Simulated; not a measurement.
**C2H2F2: molecular dynamics**

The plan is to follow the molecule's vibrations and see whether its bonds hold. The start is relaxed first. Runs: 166 steps of 0.5 fs under a Langevin thermostat at 100 K; 166 steps of 0.5 fs under a Langevin thermostat at 500 K; 40 steps of 3 fs at constant energy, with velocities drawn for 700 K. SMILES of the start: FC=CF.

All numbers below are computed with an electronic-structure code (RKS BLYP/def2-SVP).

### 1 The starting structure

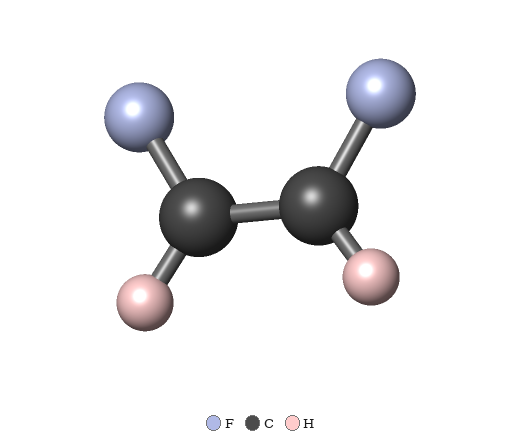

Start, viewed from a chosen angle; fluorine light blue, carbon dark grey, hydrogen pink.

Coordinates:

```xyz
6

F    -0.2025   -0.8230   -1.5070
C     0.4259   -0.1324   -0.5315
C    -0.2448    0.2313    0.6232
F    -1.5456   -0.0699    0.8048
H     1.4128    0.0394   -0.7417
H     0.1891    0.7635    1.4324
```

### 2 Relaxing the start

Input file input.yaml:

```yaml
crystal:
  periodic: [false, false, false]
  atoms:
    - { symbol: F, position_ang: [-0.2025, -0.823, -1.507] }
    - { symbol: C, position_ang: [0.4259, -0.1324, -0.5315] }
    - { symbol: C, position_ang: [-0.2448, 0.2313, 0.6232] }
    - { symbol: F, position_ang: [-1.5456, -0.0699, 0.8048] }
    - { symbol: H, position_ang: [1.4128, 0.0394, -0.7417] }
    - { symbol: H, position_ang: [0.1891, 0.7635, 1.4324] }
basis:
  gaussian: { orbitals: def2-SVP }
hamiltonian:
  xc: blyp
relax:
  f_tol: 0.02
  max_steps: 40
scf:
  lower_state_search: "off"
```

On the command line:

```console
> dft run input.yaml --threads 1 --pin off --max-ram 2048MiB --backend cpu --events-out ev --progress --plain --runs-dir out
```

Standard output, shortened:

```text
Warning: RAYON_NUM_THREADS=1 ignored (pool sized by the plan → 1); use --threads N
[...]
Functional definition: BLYP
[...]
728 factors; their error is unknown
[...]
mean field -7531.65948839 eV, -276.7833810560 hartree, gradient 9.7e-6 eV, S^2 0.000000; 0 other end points of the search recorded, 0 dependent functions left out
[...]
reference -7531.65968168 eV, -276.7833881594 hartree; 16, 16 occupied and 50, 50 virtual orbitals, 728 factors
relax step   1: F+E_penalty+E_count = -7531.65948839 eV  Δ(F+E_penalty+E_count) = +0.000e0 eV  max|allowed force component| = 4.069e0 eV/Å  Δτ_max = 0.0000 Å  (15 SCF iters, accepted)
[...]
relax step   5: F+E_penalty+E_count = -7531.85784342 eV  Δ(F+E_penalty+E_count) = -1.194e-3 eV  max|allowed force component| = 7.044e-2 eV/Å  Δτ_max = 0.0088 Å  (21 SCF iters, accepted)
[...]
relax step   6: F+E_penalty+E_count = -7531.85833631 eV  Δ(F+E_penalty+E_count) = -4.929e-4 eV  max|allowed force component| = 4.914e-3 eV/Å  Δτ_max = 0.0100 Å  (21 SCF iters, accepted)
Total energy: -7531.85853115 eV, -276.7906957429 hartree
Atom 0 at    -0.206698    -0.832222    -1.529295 Å, force    -0.003965    -0.002226    -0.001142 eV/Å
Atom 1 at     0.382520    -0.154441    -0.524803 Å, force     0.004914     0.000472    -0.002905 eV/Å
Atom 2 at    -0.262858     0.211868     0.595991 Å, force     0.000939     0.002755     0.004567 eV/Å
Atom 3 at    -1.562003    -0.063100     0.824497 Å, force    -0.003007    -0.001579    -0.001713 eV/Å
Atom 4 at     1.444916     0.081071    -0.690186 Å, force    -0.000093     0.001102     0.002028 eV/Å
Atom 5 at     0.239023     0.765724     1.403996 Å, force     0.001212    -0.000525    -0.000834 eV/Å
Dipole moment:     0.348530     0.175868     0.143200 e Å
Checks for a lower state left out: stability, starts, cluster_reference, orbital_swaps, neighbouring_geometries, increment
```

It took 4.2 s on 1 thread of Intel Xeon Platinum 8488C (Sapphire Rapids), shared host; peak memory 0.13 GiB.

Relaxation path:

```csv
step,energy from step 1 (eV),largest force component (eV/Å)
1,0.0000,4.0689
2,-0.1771,1.0663
3,-0.1946,0.1008
4,-0.1972,0.1052
5,-0.1984,0.0704
6,-0.1988,0.0049
```

Step 1 is the start.

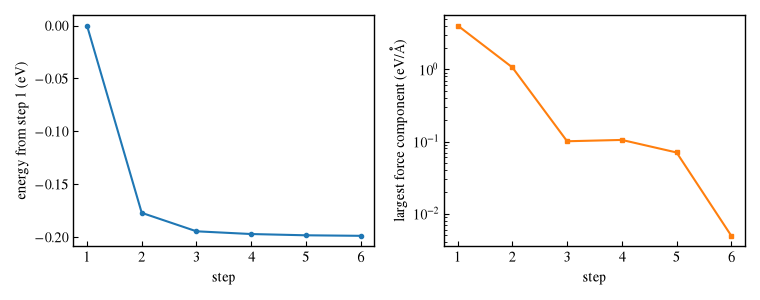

How energy and force went from step to step.

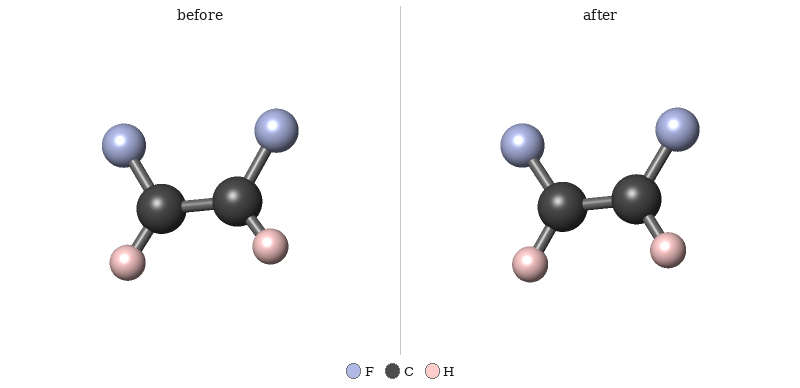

Before and after, at one scale.

After: Bond lengths: F1–C2 1.347 Å, C2–C3 1.344 Å, C3–F4 1.347 Å, C2–H5 1.101 Å, C3–H6 1.101 Å. Angles: F1–C2–C3 123.3°, F1–C2–H5 114.7°, C3–C2–H5 122.0°, C2–C3–F4 123.3°, C2–C3–H6 122.0°, F4–C3–H6 114.7°.

### 3 Run 1

166 steps of 0.5 fs under a Langevin thermostat at 100 K, from the relaxed start.

Input file input.yaml:

```yaml
crystal:
  periodic: [false, false, false]
  atoms:
    - { symbol: F, position_ang: [-0.206698, -0.832222, -1.529295] }
    - { symbol: C, position_ang: [0.38252, -0.154441, -0.524803] }
    - { symbol: C, position_ang: [-0.262858, 0.211868, 0.595991] }
    - { symbol: F, position_ang: [-1.562003, -0.0631, 0.824497] }
    - { symbol: H, position_ang: [1.444916, 0.081071, -0.690186] }
    - { symbol: H, position_ang: [0.239023, 0.765724, 1.403996] }
basis:
  gaussian: { orbitals: def2-SVP }
hamiltonian:
  xc: blyp
md:
  timestep: 0.5
  n_steps: 166
  ensemble: nvt_langevin
  temperature: 100.0
  initial_velocities: maxwell_boltzmann
  seed: 584943
  friction: 0.02
scf:
  lower_state_search: "off"
```

On the command line:

```console
> dft run input.yaml --threads 1 --pin off --max-ram 2048MiB --backend cpu --events-out ev --progress --plain --runs-dir out
```

Standard output, shortened:

```text
Warning: RAYON_NUM_THREADS=1 ignored (pool sized by the plan → 1); use --threads N
[...]
[... 1 set-up line as earlier in the session ...]
[...]
728 factors; their error is unknown
[...]
mean field -7531.85833631 eV, -276.7906885824 hartree, gradient 1.1e-6 eV, S^2 0.000000; 0 other end points of the search recorded, 0 dependent functions left out
[...]
reference -7531.85853115 eV, -276.7906957427 hartree; 16, 16 occupied and 50, 50 virtual orbitals, 728 factors
md step     0: t =     0.00 fs  T =    83.3 K  F+E_penalty+E_count = -7531.85833631 eV  E_kin = 0.064630 eV  (16 SCF iters)
[...]
md step    21: t =    10.50 fs  T =    72.1 K  F+E_penalty+E_count = -7531.84101217 eV  E_kin = 0.055952 eV  (23 SCF iters)
[...]
md step    42: t =    21.00 fs  T =    85.1 K  F+E_penalty+E_count = -7531.83434072 eV  E_kin = 0.066021 eV  (23 SCF iters)
[...]
md step    63: t =    31.50 fs  T =    61.6 K  F+E_penalty+E_count = -7531.82717743 eV  E_kin = 0.047757 eV  (23 SCF iters)
[...]
md step    82: t =    41.00 fs  T =    54.3 K  F+E_penalty+E_count = -7531.79990612 eV  E_kin = 0.042087 eV  (22 SCF iters)
md step    83: t =    41.50 fs  T =    71.3 K  F+E_penalty+E_count = -7531.80474783 eV  E_kin = 0.055264 eV  (23 SCF iters)
```

### 4 The log goes on: dynamics from the start

Output, continued, shortened:

```text
md step    84: t =    42.00 fs  T =    85.7 K  F+E_penalty+E_count = -7531.81286165 eV  E_kin = 0.066484 eV  (23 SCF iters)
[...]
md step   104: t =    52.00 fs  T =    81.7 K  F+E_penalty+E_count = -7531.78832519 eV  E_kin = 0.063344 eV  (23 SCF iters)
[...]
md step   124: t =    62.00 fs  T =    98.2 K  F+E_penalty+E_count = -7531.81653483 eV  E_kin = 0.076195 eV  (23 SCF iters)
[...]
md step   144: t =    72.00 fs  T =    78.8 K  F+E_penalty+E_count = -7531.79447248 eV  E_kin = 0.061131 eV  (23 SCF iters)
[...]
md step   164: t =    82.00 fs  T =   109.0 K  F+E_penalty+E_count = -7531.82165037 eV  E_kin = 0.084568 eV  (22 SCF iters)
[...]
md step   165: t =    82.50 fs  T =   119.8 K  F+E_penalty+E_count = -7531.81970121 eV  E_kin = 0.092894 eV  (22 SCF iters)
[...]
md step   166: t =    83.00 fs  T =   128.8 K  F+E_penalty+E_count = -7531.81725722 eV  E_kin = 0.099900 eV  (22 SCF iters)
Total energy: -7531.81745213 eV, -276.7891861164 hartree
Atom 0 at    -0.051767    -0.872248    -1.382751 Å, force    -0.411448    -0.123102     0.017604 eV/Å
Atom 1 at     0.418789    -0.017164    -0.457992 Å, force    -0.358032    -0.186659     0.314951 eV/Å
Atom 2 at    -0.242155     0.366929     0.659466 Å, force    -0.092695    -0.400898    -1.141104 eV/Å
Atom 3 at    -1.512199    -0.019479     0.923483 Å, force     0.326627     0.100325     0.152773 eV/Å
Atom 4 at     1.425041     0.299764    -0.709108 Å, force     0.557248     0.382150     0.189965 eV/Å
Atom 5 at     0.219481     1.081470     1.337832 Å, force    -0.021699     0.228184     0.465810 eV/Å
Dipole moment:     0.323415     0.232799     0.109972 e Å
Checks for a lower state left out: stability, starts, cluster_reference, orbital_swaps, neighbouring_geometries, increment
```

It took 1.7 min on 1 thread of Intel Xeon Platinum 8488C (Sapphire Rapids), shared host; peak memory 0.12 GiB.

### 5 What the atoms did

The trajectory, every 7 steps (energies from step 0):

```csv
time (fs),T (K),potential energy change (meV/atom)
0.0,83,0.0
3.5,51,4.0
7.0,49,3.9
10.5,72,2.9
14.0,59,4.6
17.5,81,3.4
21.0,85,4.0
24.5,37,9.0
28.0,79,3.5
31.5,62,5.2
35.0,36,10.3
38.5,71,6.9
42.0,86,7.6
45.5,88,8.5
49.0,135,4.4
52.5,87,11.0
56.0,86,11.1
59.5,130,4.7
63.0,109,6.3
66.5,76,10.1
70.0,100,9.7
73.5,105,8.5
77.0,89,9.1
80.5,100,6.1
83.0,129,6.8
```

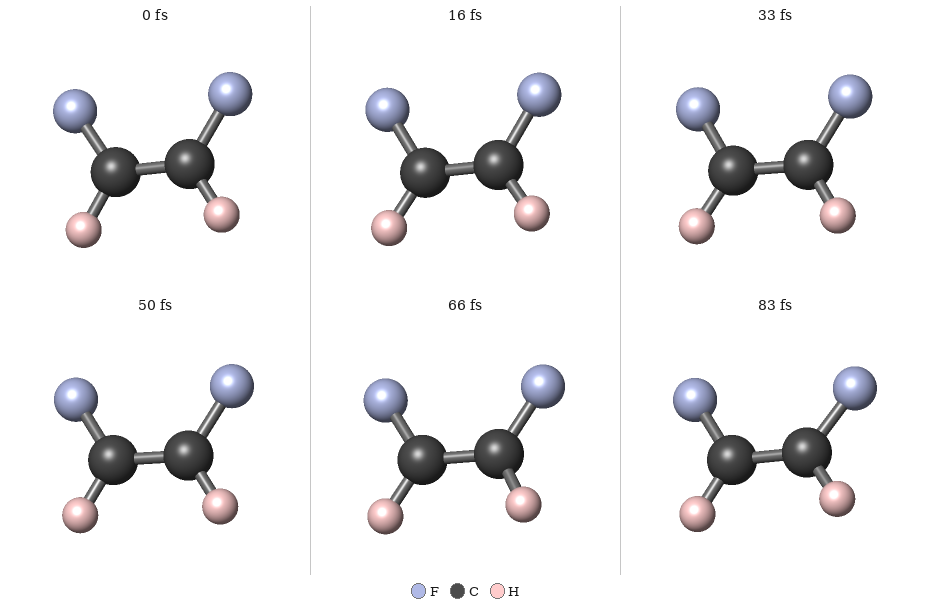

The system at six times, viewed from a chosen angle. Sticks join atoms within a bonding distance in each frame.

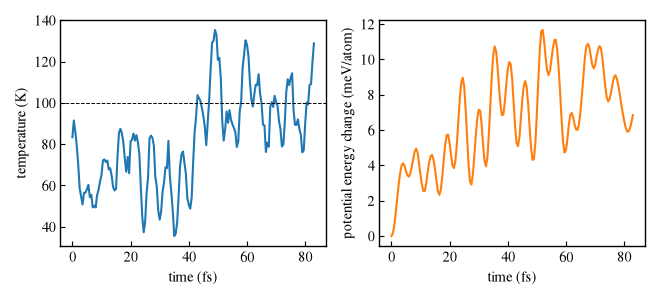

Traces against time; each panel has its own scale. The dashed line is the set temperature.

### 6 Frames from the trajectory

Positions (Å) and forces (eV/Å):

```xyz
6
time_fs=10.5 T=72 dE=0.0173
F    -0.213   -0.839   -1.493   -0.013   -0.154   -0.218
C     0.387   -0.129   -0.525   -0.264   -0.061    0.400
C    -0.255    0.221    0.605   -0.103    0.206   -0.321
F    -1.549   -0.077    0.817   -0.181   -0.102    0.057
H     1.440    0.098   -0.696    0.310    0.119   -0.107
H     0.180    0.868    1.373    0.250   -0.009    0.188
6
time_fs=21.0 T=85 dE=0.0240
F    -0.191   -0.838   -1.476    0.286    0.290    0.380
C     0.414   -0.103   -0.496   -0.735   -0.421   -0.426
C    -0.258    0.264    0.613   -0.066   -0.412   -0.520
F    -1.550   -0.099    0.810    0.376    0.222    0.102
H     1.454    0.146   -0.727    0.186    0.134    0.141
H     0.220    0.842    1.406   -0.048    0.185    0.323
6
time_fs=31.0 T=57 dE=0.0380
F    -0.158   -0.835   -1.463    0.007   -0.232   -0.132
C     0.412   -0.126   -0.477   -0.373    0.349    0.069
C    -0.269    0.292    0.602   -0.482   -0.987   -0.585
F    -1.542   -0.101    0.817   -0.141    0.192    0.084
H     1.440    0.173   -0.648    0.577    0.080   -0.166
H     0.173    0.859    1.397    0.412    0.599    0.731
6
time_fs=41.5 T=71 dE=0.0536
F    -0.140   -0.842   -1.451   -0.003   -0.291   -0.164
C     0.413   -0.114   -0.471   -0.127    0.331    0.312
C    -0.273    0.293    0.609   -0.011   -0.569   -0.711
F    -1.530   -0.078    0.834   -0.998   -0.204    0.041
H     1.460    0.154   -0.601    0.388    0.098   -0.232
H     0.103    0.938    1.373    0.751    0.635    0.753
6
time_fs=52.0 T=82 dE=0.0700
F    -0.133   -0.857   -1.430    0.301    0.230    0.326
C     0.431   -0.083   -0.459   -0.548   -0.797   -0.898
C    -0.259    0.328    0.607   -0.952   -0.922   -0.409
F    -1.545   -0.047    0.867    0.668    0.421   -0.165
H     1.494    0.116   -0.611    0.209    0.243   -0.058
H     0.231    0.936    1.327    0.322    0.825    1.204
6
time_fs=62.0 T=98 dE=0.0418
F    -0.118   -0.860   -1.402   -0.190   -0.265   -0.230
C     0.423   -0.092   -0.454   -0.311    0.742    0.752
C    -0.252    0.360    0.632   -0.672   -1.347   -0.955
F    -1.537   -0.025    0.894    0.502    0.256   -0.130
H     1.448    0.237   -0.655    0.248   -0.021   -0.025
H     0.202    0.930    1.420    0.423    0.636    0.588
6
time_fs=72.5 T=80 dE=0.0606
F    -0.105   -0.873   -1.398    0.514    0.612    0.699
C     0.426   -0.043   -0.436   -1.037   -0.411   -0.530
C    -0.265    0.357    0.643    0.424   -0.041   -0.292
F    -1.507   -0.014    0.909   -0.923   -0.419    0.181
H     1.391    0.397   -0.648    0.706   -0.069   -0.280
H     0.161    1.014    1.398    0.316    0.328    0.222
6
time_fs=83.0 T=129 dE=0.0411
F    -0.052   -0.872   -1.383   -0.411   -0.123    0.018
C     0.419   -0.017   -0.458   -0.358   -0.187    0.315
C    -0.242    0.367    0.659   -0.093   -0.401   -1.141
F    -1.512   -0.019    0.923    0.327    0.100    0.153
H     1.425    0.300   -0.709    0.557    0.382    0.190
H     0.220    1.081    1.338   -0.022    0.228    0.466
```

Reading of run 1. Against a set 100 K the second half averages 100 K with a spread of 15 K. The bonds all hold.

### 7 Run 2

166 steps of 0.5 fs under a Langevin thermostat at 500 K, from the relaxed start.

input.yaml, as its differences from that of step 3:

```diff
@@ -17,6 +17,6 @@
   ensemble: nvt_langevin
-  temperature: 100.0
+  temperature: 500.0
   initial_velocities: maxwell_boltzmann
-  seed: 584943
-  friction: 0.02
+  seed: 926546
+  friction: 0.001
 scf:
```

On the command line:

```console
> dft run input.yaml --threads 1 --pin off --max-ram 2048MiB --backend cpu --events-out ev --progress --plain --runs-dir out
```

Standard output, shortened:

```text
Warning: RAYON_NUM_THREADS=1 ignored (pool sized by the plan → 1); use --threads N
[...]
[... 1 set-up line as earlier in the session ...]
[...]
728 factors; their error is unknown
[...]
mean field -7531.85833631 eV, -276.7906885824 hartree, gradient 1.1e-6 eV, S^2 0.000000; 0 other end points of the search recorded, 0 dependent functions left out
[...]
reference -7531.85853115 eV, -276.7906957427 hartree; 16, 16 occupied and 50, 50 virtual orbitals, 728 factors
md step     0: t =     0.00 fs  T =   416.7 K  F+E_penalty+E_count = -7531.85833631 eV  E_kin = 0.323150 eV  (16 SCF iters)
[...]
md step    21: t =    10.50 fs  T =   154.3 K  F+E_penalty+E_count = -7531.65561319 eV  E_kin = 0.119680 eV  (22 SCF iters)
[...]
md step    42: t =    21.00 fs  T =   300.2 K  F+E_penalty+E_count = -7531.77612966 eV  E_kin = 0.232847 eV  (22 SCF iters)
[...]
md step    63: t =    31.50 fs  T =   204.5 K  F+E_penalty+E_count = -7531.70630456 eV  E_kin = 0.158598 eV  (23 SCF iters)
[...]
md step    82: t =    41.00 fs  T =   201.3 K  F+E_penalty+E_count = -7531.71676110 eV  E_kin = 0.156096 eV  (22 SCF iters)
md step    83: t =    41.50 fs  T =   228.3 K  F+E_penalty+E_count = -7531.72776806 eV  E_kin = 0.177039 eV  (22 SCF iters)
```

### 8 The output, continued: dynamics from the start

Output, continued, shortened:

```text
md step    84: t =    42.00 fs  T =   246.6 K  F+E_penalty+E_count = -7531.74163924 eV  E_kin = 0.191232 eV  (21 SCF iters)
[...]
md step   104: t =    52.00 fs  T =   186.5 K  F+E_penalty+E_count = -7531.70405387 eV  E_kin = 0.144640 eV  (22 SCF iters)
[...]
md step   124: t =    62.00 fs  T =   248.2 K  F+E_penalty+E_count = -7531.72256665 eV  E_kin = 0.192484 eV  (22 SCF iters)
[...]
md step   144: t =    72.00 fs  T =   270.2 K  F+E_penalty+E_count = -7531.72582965 eV  E_kin = 0.209594 eV  (22 SCF iters)
[...]
md step   164: t =    82.00 fs  T =   237.9 K  F+E_penalty+E_count = -7531.71514505 eV  E_kin = 0.184522 eV  (22 SCF iters)
[...]
md step   165: t =    82.50 fs  T =   239.7 K  F+E_penalty+E_count = -7531.71296129 eV  E_kin = 0.185912 eV  (22 SCF iters)
[...]
md step   166: t =    83.00 fs  T =   243.0 K  F+E_penalty+E_count = -7531.71587210 eV  E_kin = 0.188453 eV  (22 SCF iters)
Total energy: -7531.71606565 eV, -276.7854602320 hartree
Atom 0 at     0.000882    -0.815194    -1.494887 Å, force    -0.284019    -0.379420    -0.069407 eV/Å
Atom 1 at     0.207541     0.143876    -0.594867 Å, force     0.240688     0.984567     0.316094 eV/Å
Atom 2 at    -0.473579     0.372900     0.545408 Å, force    -1.283945    -1.597735    -1.639820 eV/Å
Atom 3 at    -1.617827    -0.314359     0.849202 Å, force     0.720705     0.172279     0.318079 eV/Å
Atom 4 at     0.941816     0.906810    -0.898395 Å, force     0.393503    -0.248011     0.022643 eV/Å
Atom 5 at    -0.253011     1.222208     1.140273 Å, force     0.213067     1.068321     1.052411 eV/Å
Dipole moment:     0.233619     0.329003     0.061971 e Å
Checks for a lower state left out: stability, starts, cluster_reference, orbital_swaps, neighbouring_geometries, increment
```

It took 1.8 min on 1 thread of Intel Xeon Platinum 8488C (Sapphire Rapids), shared host; peak memory 0.13 GiB.

### 9 The trajectory

The trajectory, every 7 steps (energies from step 0):

```csv
time (fs),T (K),potential energy change (meV/atom)
0.0,417,0.0
3.5,299,15.7
7.0,182,30.8
10.5,154,33.8
14.0,177,30.8
17.5,290,16.8
21.0,300,13.7
24.5,210,23.5
28.0,225,22.4
31.5,204,25.3
35.0,161,28.3
38.5,198,23.2
42.0,247,19.4
45.5,281,16.1
49.0,280,13.5
52.5,179,26.4
56.0,99,37.5
59.5,190,27.8
63.0,296,16.0
66.5,346,9.9
70.0,351,10.6
73.5,244,23.6
77.0,192,30.6
80.5,246,23.9
83.0,243,23.7
```

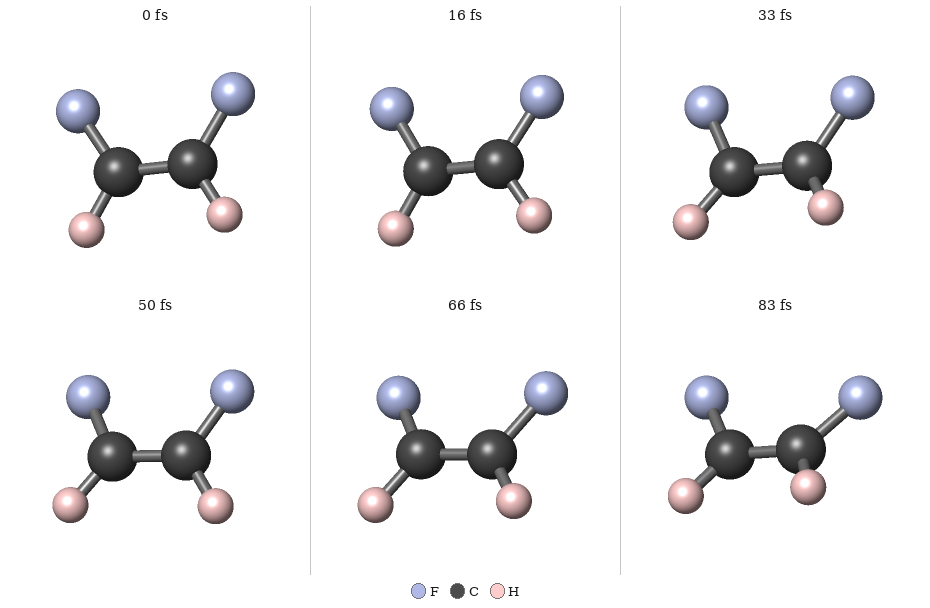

The system at six times, viewed from a chosen angle. Sticks join atoms within a bonding distance in each frame.

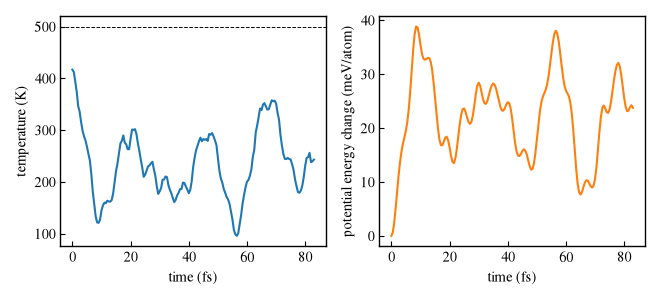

Time series of the run, each on its own scale. The dashed line is the set temperature.

[end of part 1 of 2]
